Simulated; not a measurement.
**Run report: TaNH3BrClF3, molecular dynamics (part 1 of 3)**

TaNH3BrClF3, computed with RKS PBE/def2-SVP.

It belongs to a series of runs on one base structure; here: dynamics from the highest image of the converged band. Figures and captions count atoms from 1; the log counts them from 0 in places.

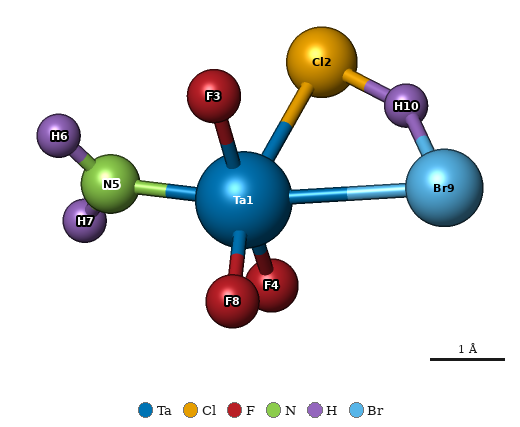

**Figure 1.** The input geometry (ball-and-stick view, seen at a tilt; atoms are numbered from 1 in the order of the input). Sticks mark near contacts. Bond lengths as drawn: Br–H 1.73 Å, Br–Ta 2.79 Å, Cl–H 1.56 Å, Cl–Ta 2.61 Å, F–Ta 1.88 to 1.90 Å, H–N 1.03 Å and N–Ta 1.96 Å.

## Input file
```yaml
crystal:
  periodic: [false, false, false]
  atoms:
    - { symbol: Ta, position_ang: [-0.157577, -0.209045, 0.242247] }
    - { symbol: Cl, position_ang: [2.344383, 0.474749, 0.500053] }
    - { symbol: F, position_ang: [-0.298773, 0.206271, 2.087074] }
    - { symbol: F, position_ang: [0.23898, -0.376333, -1.604879] }
    - { symbol: "N", position_ang: [-0.777286, 1.613325, -0.136895] }
    - { symbol: H, position_ang: [-1.064693, 2.288922, 0.581447] }
    - { symbol: H, position_ang: [-0.821333, 2.025568, -1.076572] }
    - { symbol: F, position_ang: [-1.703678, -1.276708, 0.187035] }
    - { symbol: Br, position_ang: [1.304956, -2.514547, 0.816876] }
    - { symbol: H, position_ang: [2.255822, -1.069104, 0.728715] }
basis:
  gaussian: { orbitals: def2-SVP }
hamiltonian:
  xc: pbe
md:
  timestep: 0.5
  n_steps: 200
  ensemble: nve
  temperature: 300.0
  initial_velocities: maxwell_boltzmann
  seed: 5846
```

Launched with:
```bash
dft run input.yaml --threads 4 --pin off --max-ram 5120MiB --backend cpu --events-out ev --progress --plain --runs-dir out
```

## Output
```
Engine: dft, aarch64-unknown-linux-gnu
Functional definition: PBE
  parameter kappa = 0.804
  parameter beta = 0.06672455060314922
  exchange = pbe_x(kappa = kappa, mu = beta*pi^2/3)
  correlation = pbe_c(beta = beta)
1634 factors; their error is unknown
mean field evaluation 1: about -93760.9873 eV, gradient 8.6e1 eV
mean field evaluation 2: about -93600.6634 eV, gradient 2.8e2 eV
mean field evaluation 4: about -93773.4720 eV, gradient 2.7e1 eV
mean field evaluation 8: about -93774.8912 eV, gradient 6.7e-1 eV
mean field evaluation 16: about -93774.7688 eV, gradient 1.3e-3 eV
mean field -93774.76883756 eV, -3446.1591919590 hartree, gradient 5.0e-5 eV, S^2 0.000000; 0 other end points of the search recorded, 0 dependent functions left out
the calculation of the forces begins
reference -93774.76890336 eV, -3446.1591943773 hartree; 51, 51 occupied and 102, 102 virtual orbitals, 1634 factors
md step     0: t =     0.00 fs  T =   300.0 K  F+E_penalty+E_count = -93774.76883756 eV  E_kin = 0.310224 eV  conserved = -93774.45861356 eV  (32 SCF iters)
these checks for a lower state are left out or cut short: starts, cluster_reference, orbital_swaps, neighbouring_geometries, increment
1634 factors; their error is unknown
mean field -93774.76231511 eV, -3446.1589522634 hartree, gradient 1.4e-5 eV, S^2 0.000000; 0 other end points of the search recorded, 0 dependent functions left out
the calculation of the forces begins
reference -93774.76238090 eV, -3446.1589546810 hartree; 51, 51 occupied and 102, 102 virtual orbitals, 1634 factors
md step     1: t =     0.50 fs  T =   293.9 K  F+E_penalty+E_count = -93774.76231511 eV  E_kin = 0.303925 eV  conserved = -93774.45838999 eV  (33 SCF iters)
[... from here on the SCF iterations and repeated set-up lines of each step are left out, up to the last step ...]
md step     2: t =     1.00 fs  T =   278.4 K  F+E_penalty+E_count = -93774.74584692 eV  E_kin = 0.287858 eV  conserved = -93774.45798911 eV  (33 SCF iters)
md step     3: t =     1.50 fs  T =   259.1 K  F+E_penalty+E_count = -93774.72548891 eV  E_kin = 0.267911 eV  conserved = -93774.45757784 eV  (33 SCF iters)
md step     4: t =     2.00 fs  T =   242.1 K  F+E_penalty+E_count = -93774.70760891 eV  E_kin = 0.250323 eV  conserved = -93774.45728599 eV  (34 SCF iters)
md step     5: t =     2.50 fs  T =   231.7 K  F+E_penalty+E_count = -93774.69679702 eV  E_kin = 0.239613 eV  conserved = -93774.45718438 eV  (34 SCF iters)
md step     6: t =     3.00 fs  T =   229.6 K  F+E_penalty+E_count = -93774.69468072 eV  E_kin = 0.237394 eV  conserved = -93774.45728667 eV  (34 SCF iters)
md step     7: t =     3.50 fs  T =   234.1 K  F+E_penalty+E_count = -93774.69967200 eV  E_kin = 0.242114 eV  conserved = -93774.45755809 eV  (34 SCF iters)
md step     8: t =     4.00 fs  T =   241.4 K  F+E_penalty+E_count = -93774.70751863 eV  E_kin = 0.249592 eV  conserved = -93774.45792677 eV  (34 SCF iters)
md step     9: t =     4.50 fs  T =   245.8 K  F+E_penalty+E_count = -93774.71250159 eV  E_kin = 0.254216 eV  conserved = -93774.45828587 eV  (33 SCF iters)
md step    10: t =     5.00 fs  T =   242.4 K  F+E_penalty+E_count = -93774.70919450 eV  E_kin = 0.250696 eV  conserved = -93774.45849863 eV  (33 SCF iters)
md step    11: t =     5.50 fs  T =   228.4 K  F+E_penalty+E_count = -93774.69463381 eV  E_kin = 0.236203 eV  conserved = -93774.45843068 eV  (34 SCF iters)
md step    12: t =     6.00 fs  T =   205.3 K  F+E_penalty+E_count = -93774.67031579 eV  E_kin = 0.212282 eV  conserved = -93774.45803387 eV  (34 SCF iters)
md step    13: t =     6.50 fs  T =   179.2 K  F+E_penalty+E_count = -93774.64273413 eV  E_kin = 0.185288 eV  conserved = -93774.45744602 eV  (34 SCF iters)
md step    14: t =     7.00 fs  T =   158.7 K  F+E_penalty+E_count = -93774.62108649 eV  E_kin = 0.164101 eV  conserved = -93774.45698598 eV  (33 SCF iters)
md step    15: t =     7.50 fs  T =   150.3 K  F+E_penalty+E_count = -93774.61241862 eV  E_kin = 0.155463 eV  conserved = -93774.45695533 eV  (34 SCF iters)
md step    16: t =     8.00 fs  T =   154.5 K  F+E_penalty+E_count = -93774.61718234 eV  E_kin = 0.159800 eV  conserved = -93774.45738255 eV  (33 SCF iters)
md step    17: t =     8.50 fs  T =   165.2 K  F+E_penalty+E_count = -93774.62883417 eV  E_kin = 0.170844 eV  conserved = -93774.45798975 eV  (33 SCF iters)
md step    18: t =     9.00 fs  T =   173.6 K  F+E_penalty+E_count = -93774.63794009 eV  E_kin = 0.179516 eV  conserved = -93774.45842374 eV  (33 SCF iters)
md step    19: t =     9.50 fs  T =   173.1 K  F+E_penalty+E_count = -93774.63750658 eV  E_kin = 0.179009 eV  conserved = -93774.45849722 eV  (34 SCF iters)
md step    20: t =    10.00 fs  T =   162.2 K  F+E_penalty+E_count = -93774.62598324 eV  E_kin = 0.167741 eV  conserved = -93774.45824254 eV  (33 SCF iters)
md step    21: t =    10.50 fs  T =   144.2 K  F+E_penalty+E_count = -93774.60696916 eV  E_kin = 0.149150 eV  conserved = -93774.45781961 eV  (33 SCF iters)
md step    22: t =    11.00 fs  T =   125.2 K  F+E_penalty+E_count = -93774.58684587 eV  E_kin = 0.129438 eV  conserved = -93774.45740796 eV  (34 SCF iters)
md step    23: t =    11.50 fs  T =   111.1 K  F+E_penalty+E_count = -93774.57197720 eV  E_kin = 0.114836 eV  conserved = -93774.45714116 eV  (34 SCF iters)
md step    24: t =    12.00 fs  T =   105.9 K  F+E_penalty+E_count = -93774.56655179 eV  E_kin = 0.109468 eV  conserved = -93774.45708386 eV  (33 SCF iters)
md step    25: t =    12.50 fs  T =   110.5 K  F+E_penalty+E_count = -93774.57149313 eV  E_kin = 0.114258 eV  conserved = -93774.45723562 eV  (34 SCF iters)
md step    26: t =    13.00 fs  T =   122.7 K  F+E_penalty+E_count = -93774.58442332 eV  E_kin = 0.126876 eV  conserved = -93774.45754695 eV  (33 SCF iters)
md step    27: t =    13.50 fs  T =   137.8 K  F+E_penalty+E_count = -93774.60045681 eV  E_kin = 0.142524 eV  conserved = -93774.45793306 eV  (34 SCF iters)
md step    28: t =    14.00 fs  T =   150.2 K  F+E_penalty+E_count = -93774.61360506 eV  E_kin = 0.155327 eV  conserved = -93774.45827828 eV  (34 SCF iters)
md step    29: t =    14.50 fs  T =   155.0 K  F+E_penalty+E_count = -93774.61867481 eV  E_kin = 0.160231 eV  conserved = -93774.45844331 eV  (34 SCF iters)
md step    30: t =    15.00 fs  T =   150.0 K  F+E_penalty+E_count = -93774.61345481 eV  E_kin = 0.155147 eV  conserved = -93774.45830773 eV  (33 SCF iters)
md step    31: t =    15.50 fs  T =   137.9 K  F+E_penalty+E_count = -93774.60046585 eV  E_kin = 0.142604 eV  conserved = -93774.45786226 eV  (34 SCF iters)
md step    32: t =    16.00 fs  T =   125.3 K  F+E_penalty+E_count = -93774.58688457 eV  E_kin = 0.129589 eV  conserved = -93774.45729599 eV  (33 SCF iters)
md step    33: t =    16.50 fs  T =   120.4 K  F+E_penalty+E_count = -93774.58150005 eV  E_kin = 0.124554 eV  conserved = -93774.45694654 eV  (34 SCF iters)
md step    34: t =    17.00 fs  T =   128.2 K  F+E_penalty+E_count = -93774.58963124 eV  E_kin = 0.132568 eV  conserved = -93774.45706337 eV  (33 SCF iters)
md step    35: t =    17.50 fs  T =   146.9 K  F+E_penalty+E_count = -93774.60947522 eV  E_kin = 0.151891 eV  conserved = -93774.45758455 eV  (34 SCF iters)
md step    36: t =    18.00 fs  T =   169.1 K  F+E_penalty+E_count = -93774.63303825 eV  E_kin = 0.174858 eV  conserved = -93774.45818044 eV  (33 SCF iters)
md step    37: t =    18.50 fs  T =   186.2 K  F+E_penalty+E_count = -93774.65101848 eV  E_kin = 0.192498 eV  conserved = -93774.45852025 eV  (33 SCF iters)
md step    38: t =    19.00 fs  T =   192.8 K  F+E_penalty+E_count = -93774.65783825 eV  E_kin = 0.199358 eV  conserved = -93774.45847980 eV  (33 SCF iters)
md step    39: t =    19.50 fs  T =   189.1 K  F+E_penalty+E_count = -93774.65370714 eV  E_kin = 0.195559 eV  conserved = -93774.45814850 eV  (34 SCF iters)
md step    40: t =    20.00 fs  T =   179.6 K  F+E_penalty+E_count = -93774.64342785 eV  E_kin = 0.185710 eV  conserved = -93774.45771795 eV  (35 SCF iters)
md step    41: t =    20.50 fs  T =   170.3 K  F+E_penalty+E_count = -93774.63352033 eV  E_kin = 0.176152 eV  conserved = -93774.45736876 eV  (34 SCF iters)
md step    42: t =    21.00 fs  T =   166.5 K  F+E_penalty+E_count = -93774.62939216 eV  E_kin = 0.172183 eV  conserved = -93774.45720867 eV  (34 SCF iters)
md step    43: t =    21.50 fs  T =   170.5 K  F+E_penalty+E_count = -93774.63357943 eV  E_kin = 0.176319 eV  conserved = -93774.45726026 eV  (34 SCF iters)
md step    44: t =    22.00 fs  T =   181.6 K  F+E_penalty+E_count = -93774.64530998 eV  E_kin = 0.187827 eV  conserved = -93774.45748343 eV  (34 SCF iters)
md step    45: t =    22.50 fs  T =   196.6 K  F+E_penalty+E_count = -93774.66109409 eV  E_kin = 0.203288 eV  conserved = -93774.45780586 eV  (34 SCF iters)
md step    46: t =    23.00 fs  T =   210.6 K  F+E_penalty+E_count = -93774.67588333 eV  E_kin = 0.217742 eV  conserved = -93774.45814119 eV  (34 SCF iters)
md step    47: t =    23.50 fs  T =   218.7 K  F+E_penalty+E_count = -93774.68450265 eV  E_kin = 0.226113 eV  conserved = -93774.45838958 eV  (34 SCF iters)
md step    48: t =    24.00 fs  T =   217.4 K  F+E_penalty+E_count = -93774.68328933 eV  E_kin = 0.224848 eV  conserved = -93774.45844140 eV  (34 SCF iters)
md step    49: t =    24.50 fs  T =   206.5 K  F+E_penalty+E_count = -93774.67178775 eV  E_kin = 0.213569 eV  conserved = -93774.45821915 eV  (34 SCF iters)
md step    50: t =    25.00 fs  T =   189.6 K  F+E_penalty+E_count = -93774.65381226 eV  E_kin = 0.196052 eV  conserved = -93774.45775982 eV  (33 SCF iters)
md step    51: t =    25.50 fs  T =   173.5 K  F+E_penalty+E_count = -93774.63668323 eV  E_kin = 0.179413 eV  conserved = -93774.45726994 eV  (34 SCF iters)
md step    52: t =    26.00 fs  T =   165.3 K  F+E_penalty+E_count = -93774.62797118 eV  E_kin = 0.170927 eV  conserved = -93774.45704421 eV  (34 SCF iters)
md step    53: t =    26.50 fs  T =   168.1 K  F+E_penalty+E_count = -93774.63108812 eV  E_kin = 0.173840 eV  conserved = -93774.45724820 eV  (34 SCF iters)
md step    54: t =    27.00 fs  T =   179.0 K  F+E_penalty+E_count = -93774.64288226 eV  E_kin = 0.185118 eV  conserved = -93774.45776418 eV  (34 SCF iters)
md step    55: t =    27.50 fs  T =   190.6 K  F+E_penalty+E_count = -93774.65540246 eV  E_kin = 0.197125 eV  conserved = -93774.45827777 eV  (34 SCF iters)
md step    56: t =    28.00 fs  T =   195.4 K  F+E_penalty+E_count = -93774.66058641 eV  E_kin = 0.202071 eV  conserved = -93774.45851573 eV  (34 SCF iters)
md step    57: t =    28.50 fs  T =   189.6 K  F+E_penalty+E_count = -93774.65444899 eV  E_kin = 0.196047 eV  conserved = -93774.45840151 eV  (34 SCF iters)
md step    58: t =    29.00 fs  T =   174.4 K  F+E_penalty+E_count = -93774.63840055 eV  E_kin = 0.180358 eV  conserved = -93774.45804223 eV  (33 SCF iters)
md step    59: t =    29.50 fs  T =   154.8 K  F+E_penalty+E_count = -93774.61774642 eV  E_kin = 0.160123 eV  conserved = -93774.45762367 eV  (34 SCF iters)
md step    60: t =    30.00 fs  T =   136.9 K  F+E_penalty+E_count = -93774.59887086 eV  E_kin = 0.141561 eV  conserved = -93774.45730998 eV  (34 SCF iters)
md step    61: t =    30.50 fs  T =   125.2 K  F+E_penalty+E_count = -93774.58666435 eV  E_kin = 0.129477 eV  conserved = -93774.45718696 eV  (36 SCF iters)
md step    62: t =    31.00 fs  T =   121.7 K  F+E_penalty+E_count = -93774.58310978 eV  E_kin = 0.125853 eV  conserved = -93774.45725703 eV  (34 SCF iters)
md step    63: t =    31.50 fs  T =   125.4 K  F+E_penalty+E_count = -93774.58716036 eV  E_kin = 0.129691 eV  conserved = -93774.45746924 eV  (34 SCF iters)
md step    64: t =    32.00 fs  T =   133.2 K  F+E_penalty+E_count = -93774.59549319 eV  E_kin = 0.137738 eV  conserved = -93774.45775498 eV  (34 SCF iters)
md step    65: t =    32.50 fs  T =   140.8 K  F+E_penalty+E_count = -93774.60361296 eV  E_kin = 0.145569 eV  conserved = -93774.45804356 eV  (34 SCF iters)
md step    66: t =    33.00 fs  T =   143.9 K  F+E_penalty+E_count = -93774.60704501 eV  E_kin = 0.148789 eV  conserved = -93774.45825554 eV  (34 SCF iters)
md step    67: t =    33.50 fs  T =   139.6 K  F+E_penalty+E_count = -93774.60264828 eV  E_kin = 0.144348 eV  conserved = -93774.45830066 eV  (34 SCF iters)
md step    68: t =    34.00 fs  T =   127.6 K  F+E_penalty+E_count = -93774.59001118 eV  E_kin = 0.131901 eV  conserved = -93774.45811065 eV  (35 SCF iters)
md step    69: t =    34.50 fs  T =   110.9 K  F+E_penalty+E_count = -93774.57238996 eV  E_kin = 0.114679 eV  conserved = -93774.45771135 eV  (35 SCF iters)
md step    70: t =    35.00 fs  T =    95.6 K  F+E_penalty+E_count = -93774.55613704 eV  E_kin = 0.098860 eV  conserved = -93774.45727739 eV  (35 SCF iters)
md step    71: t =    35.50 fs  T =    87.9 K  F+E_penalty+E_count = -93774.54794114 eV  E_kin = 0.090871 eV  conserved = -93774.45707047 eV  (34 SCF iters)
md step    72: t =    36.00 fs  T =    90.6 K  F+E_penalty+E_count = -93774.55091615 eV  E_kin = 0.093666 eV  conserved = -93774.45725041 eV  (34 SCF iters)
md step    73: t =    36.50 fs  T =   101.1 K  F+E_penalty+E_count = -93774.56229247 eV  E_kin = 0.104569 eV  conserved = -93774.45772297 eV  (34 SCF iters)
md step    74: t =    37.00 fs  T =   112.8 K  F+E_penalty+E_count = -93774.57484033 eV  E_kin = 0.116640 eV  conserved = -93774.45820005 eV  (34 SCF iters)
md step    75: t =    37.50 fs  T =   118.7 K  F+E_penalty+E_count = -93774.58115952 eV  E_kin = 0.122744 eV  conserved = -93774.45841536 eV  (34 SCF iters)
md step    76: t =    38.00 fs  T =   115.5 K  F+E_penalty+E_count = -93774.57772375 eV  E_kin = 0.119435 eV  conserved = -93774.45828868 eV  (34 SCF iters)
md step    77: t =    38.50 fs  T =   104.7 K  F+E_penalty+E_count = -93774.56620888 eV  E_kin = 0.108278 eV  conserved = -93774.45793097 eV  (34 SCF iters)
md step    78: t =    39.00 fs  T =    91.3 K  F+E_penalty+E_count = -93774.55191619 eV  E_kin = 0.094376 eV  conserved = -93774.45754061 eV  (34 SCF iters)
md step    79: t =    39.50 fs  T =    80.8 K  F+E_penalty+E_count = -93774.54079031 eV  E_kin = 0.083506 eV  conserved = -93774.45728391 eV  (34 SCF iters)
md step    80: t =    40.00 fs  T =    77.0 K  F+E_penalty+E_count = -93774.53683308 eV  E_kin = 0.079605 eV  conserved = -93774.45722800 eV  (34 SCF iters)
md step    81: t =    40.50 fs  T =    80.9 K  F+E_penalty+E_count = -93774.54098039 eV  E_kin = 0.083635 eV  conserved = -93774.45734491 eV  (34 SCF iters)
md step    82: t =    41.00 fs  T =    90.8 K  F+E_penalty+E_count = -93774.55144351 eV  E_kin = 0.093882 eV  conserved = -93774.45756151 eV  (33 SCF iters)
md step    83: t =    41.50 fs  T =   103.5 K  F+E_penalty+E_count = -93774.56480715 eV  E_kin = 0.107000 eV  conserved = -93774.45780723 eV  (36 SCF iters)
md step    84: t =    42.00 fs  T =   115.2 K  F+E_penalty+E_count = -93774.57717363 eV  E_kin = 0.119146 eV  conserved = -93774.45802729 eV  (34 SCF iters)
md step    85: t =    42.50 fs  T =   122.8 K  F+E_penalty+E_count = -93774.58511563 eV  E_kin = 0.126948 eV  conserved = -93774.45816731 eV  (34 SCF iters)
md step    86: t =    43.00 fs  T =   124.2 K  F+E_penalty+E_count = -93774.58659366 eV  E_kin = 0.128429 eV  conserved = -93774.45816444 eV  (34 SCF iters)
md step    87: t =    43.50 fs  T =   119.9 K  F+E_penalty+E_count = -93774.58191419 eV  E_kin = 0.123939 eV  conserved = -93774.45797480 eV  (34 SCF iters)
md step    88: t =    44.00 fs  T =   112.8 K  F+E_penalty+E_count = -93774.57429159 eV  E_kin = 0.116657 eV  conserved = -93774.45763467 eV  (35 SCF iters)
md step    89: t =    44.50 fs  T =   108.1 K  F+E_penalty+E_count = -93774.56913494 eV  E_kin = 0.111834 eV  conserved = -93774.45730111 eV  (35 SCF iters)
md step    90: t =    45.00 fs  T =   110.6 K  F+E_penalty+E_count = -93774.57157800 eV  E_kin = 0.114388 eV  conserved = -93774.45719001 eV  (35 SCF iters)
md step    91: t =    45.50 fs  T =   121.7 K  F+E_penalty+E_count = -93774.58326791 eV  E_kin = 0.125854 eV  conserved = -93774.45741366 eV  (34 SCF iters)
md step    92: t =    46.00 fs  T =   138.2 K  F+E_penalty+E_count = -93774.60077233 eV  E_kin = 0.142910 eV  conserved = -93774.45786257 eV  (33 SCF iters)
md step    93: t =    46.50 fs  T =   153.7 K  F+E_penalty+E_count = -93774.61724973 eV  E_kin = 0.158979 eV  conserved = -93774.45827065 eV  (34 SCF iters)
md step    94: t =    47.00 fs  T =   162.5 K  F+E_penalty+E_count = -93774.62641965 eV  E_kin = 0.168010 eV  conserved = -93774.45841011 eV  (34 SCF iters)
md step    95: t =    47.50 fs  T =   162.2 K  F+E_penalty+E_count = -93774.62600667 eV  E_kin = 0.167771 eV  conserved = -93774.45823591 eV  (34 SCF iters)
md step    96: t =    48.00 fs  T =   155.3 K  F+E_penalty+E_count = -93774.61849575 eV  E_kin = 0.160613 eV  conserved = -93774.45788263 eV  (34 SCF iters)
md step    97: t =    48.50 fs  T =   146.6 K  F+E_penalty+E_count = -93774.60918305 eV  E_kin = 0.151634 eV  conserved = -93774.45754913 eV  (34 SCF iters)
md step    98: t =    49.00 fs  T =   141.0 K  F+E_penalty+E_count = -93774.60317787 eV  E_kin = 0.145802 eV  conserved = -93774.45737561 eV  (34 SCF iters)
md step    99: t =    49.50 fs  T =   141.0 K  F+E_penalty+E_count = -93774.60321854 eV  E_kin = 0.145831 eV  conserved = -93774.45738704 eV  (34 SCF iters)
md step   100: t =    50.00 fs  T =   146.7 K  F+E_penalty+E_count = -93774.60918975 eV  E_kin = 0.151666 eV  conserved = -93774.45752329 eV  (34 SCF iters)
md step   101: t =    50.50 fs  T =   155.9 K  F+E_penalty+E_count = -93774.61895986 eV  E_kin = 0.161253 eV  conserved = -93774.45770720 eV  (33 SCF iters)
md step   102: t =    51.00 fs  T =   166.0 K  F+E_penalty+E_count = -93774.62956013 eV  E_kin = 0.171671 eV  conserved = -93774.45788892 eV  (34 SCF iters)
md step   103: t =    51.50 fs  T =   174.1 K  F+E_penalty+E_count = -93774.63802995 eV  E_kin = 0.179987 eV  conserved = -93774.45804269 eV  (34 SCF iters)
md step   104: t =    52.00 fs  T =   177.7 K  F+E_penalty+E_count = -93774.64192077 eV  E_kin = 0.183782 eV  conserved = -93774.45813926 eV  (34 SCF iters)
md step   105: t =    52.50 fs  T =   175.7 K  F+E_penalty+E_count = -93774.63982415 eV  E_kin = 0.181695 eV  conserved = -93774.45812922 eV  (34 SCF iters)
md step   106: t =    53.00 fs  T =   168.4 K  F+E_penalty+E_count = -93774.63211818 eV  E_kin = 0.174150 eV  conserved = -93774.45796777 eV  (34 SCF iters)
```

The PBE/def2-SVP dynamics run behind this (10 atoms in its input) needed 10 min on 4 threads of Arm Neoverse V1, with a peak memory of 0.27 GiB. The host was shared with other jobs. The program was a development build.
